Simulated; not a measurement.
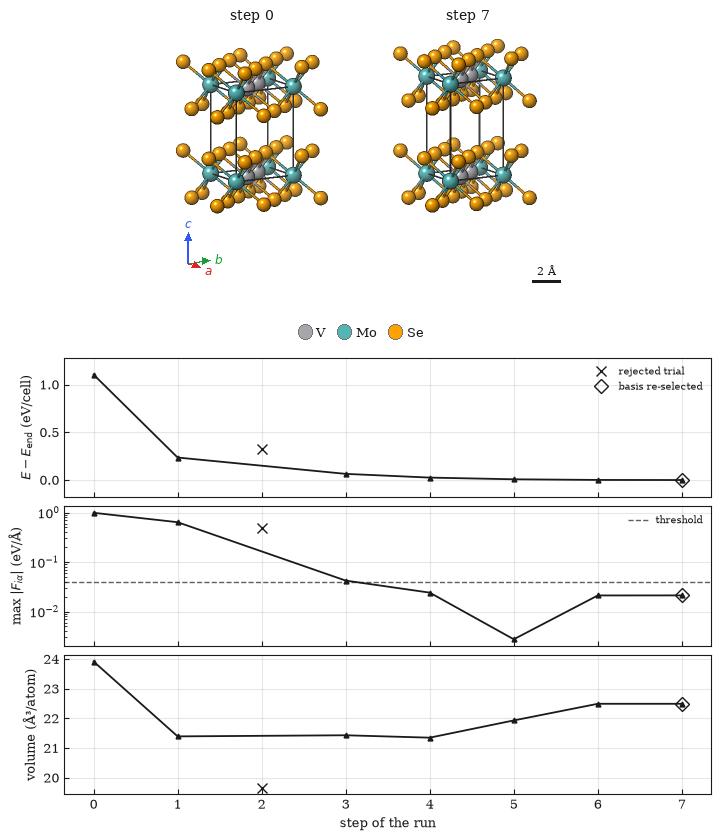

First and last geometry of a relaxation of crystalline V2MoSe6 (a generated structure, set up in P-31m) (coarse preliminary run), with the history of the run. A ball-and-stick model of the cell of the calculation, seen slightly off an axis.

Computed with DFT PBE, scalar-relativistic, plane waves, PAW.

The input:
```yaml
crystal:
  lattice:
    - [6.17517627, 0.0, 0.0]
    - [-3.08758814, 5.34785953, 0.0]
    - [0.0, 0.0, 6.51838018]
  atoms:
    - { symbol: V, position: [0.33333333, 0.66666667, 0.0], spin: 2.0 }
    - { symbol: V, position: [0.66666667, 0.33333333, 0.0], spin: 2.0 }
    - { symbol: Mo, position: [0.0, 0.0, 0.0], spin: 1.0 }
    - { symbol: Se, position: [0.33333333, 0.0, 0.25] }
    - { symbol: Se, position: [0.0, 0.33333333, 0.25] }
    - { symbol: Se, position: [0.66666667, 0.66666667, 0.25] }
    - { symbol: Se, position: [0.66666667, 0.0, 0.75] }
    - { symbol: Se, position: [0.33333333, 0.33333333, 0.75] }
    - { symbol: Se, position: [0.0, 0.66666667, 0.75] }
basis:
  ecutwfc: 420
kpoints:
  mp_grid: { grid: [3, 3, 4] }
hamiltonian:
  xc: pbe
scf:
  occupations: { method: gaussian, width: 0.1 }
  lower_state_search: "off"
output:
  forces: true
  stress: true
  eigenvalues: true
  populations: true
magnetization:
  spin_polarized: true
relax:
  adjacent_minimum: "off"
  f_tol: 0.04
  max_steps: 70
  cell: { stress_tol: 0.4 }
```

Run as
```bash
dft run input.yaml --threads 1 --pin off --max-ram 2560MiB --backend cpu --events-out ev --progress --plain --runs-dir out
```

What do the curves and the structures tell?

Answer. It converged. After 5 accepted moves (7 points after the start) the energy has fallen by 1.105 eV per cell of the calculation. Largest force component: 0.99 eV/Å at the start, 0.021 eV/Å at the end. The pressure goes from −8.45 to 0.21 GPa. The line search rejected the trial step at point 2 of the run, counted from 0. The SCF was repeated once at an unchanged geometry on a basis and grid sized afresh for the cell, which shifted the energy by 0.9 meV per cell of the calculation at most. The largest moves relative to the cell, 0.16 Å, are those of Se4, Se5, Se6, Se7, Se8 and Se9. Se7 goes along [−1 0 2]. V and Mo stay in place. Cell: a = b 6.175 → 5.728 Å (−7.2 %), c 6.518 → 7.124 Å (+9.3 %). Volume −6.0 %. Near-neighbour distances that change, for instance: Se4–Se5 3.565 → 3.265 Å, V1–Se4 2.625 → 2.489 Å, Mo3–Se4 2.625 → 2.546 Å. Bond angles that change, for instance: Se4–V2–Se8 94.5° → 99.4°, Se4–V2–Se5 85.5° → 82.0°, V1–Se6–Mo3 85.5° → 82.1°. The space group stays P-31m (No. 162). The program noted that the starting moments weren't kept. The run may lie on a higher electronic state than the lowest, so the end point isn't shown to be the ground-state structure.

Limits of the set-up: without a dispersion correction the spacing of layers or molecules that only dispersion holds together is unreliable.

Run time: the PBE cell relaxation behind this (9 atoms in its input) took 10 min of wall time on one thread of Intel Xeon at 2.5 GHz (Skylake/Cascade Lake), with a peak memory of 0.75 GiB. The host was shared with other jobs. The program was a development build.
